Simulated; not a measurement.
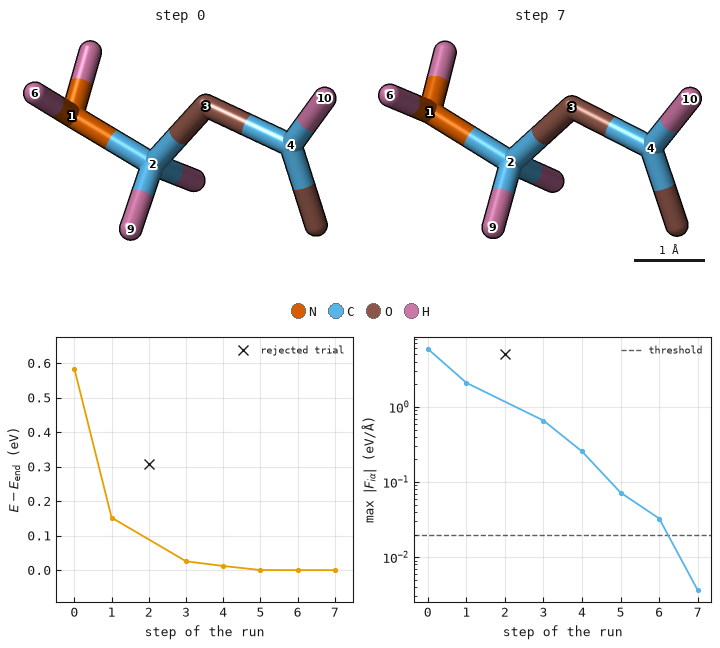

First and last geometry of a relaxation of C$_{2}$H$_{5}$NO$_{2}$, with the history of the run. A stick model, seen at a tilt.

The run was meant to prepare an end point of a later path (hydrogen shift) calculation, from a guessed geometry; whether the relaxed structure still is that end point isn't judged here.

All numbers below come from RKS B3LYP/def2-SVP. Set-up: no spin polarisation; force threshold 0.02 eV/Å; at most 50 steps.

**What do the curves and the structures tell?**

It converged. The atom that moves furthest after the best rigid fit is an O atom (0.12 Å). By element the largest moves are O 0.12 Å, H 0.10 Å, N 0.06 Å, C 0.04 Å. Among the contacts that change: C–O 1.429 → 1.333 Å, C–H 1.029 → 1.113 Å, C–O 1.399 → 1.471 Å, C–O 1.243 → 1.203 Å. Among the angles between lasting bonds that change: H–N–H 101.1° → 108.5°, O–C–O 120.8° → 125.8°, H–C–H 112.3° → 108.2°. After 6 accepted moves (7 points after the start) the energy has fallen by 0.583 eV. Largest force component: 5.9 eV/Å at the start, 0.0036 eV/Å at the end. The line search rejected the trial step at point 2 of the run, counted from 0. Cost: 19 s on 2 threads of Arm Neoverse V1 (shared host), peak memory 0.19 GiB.
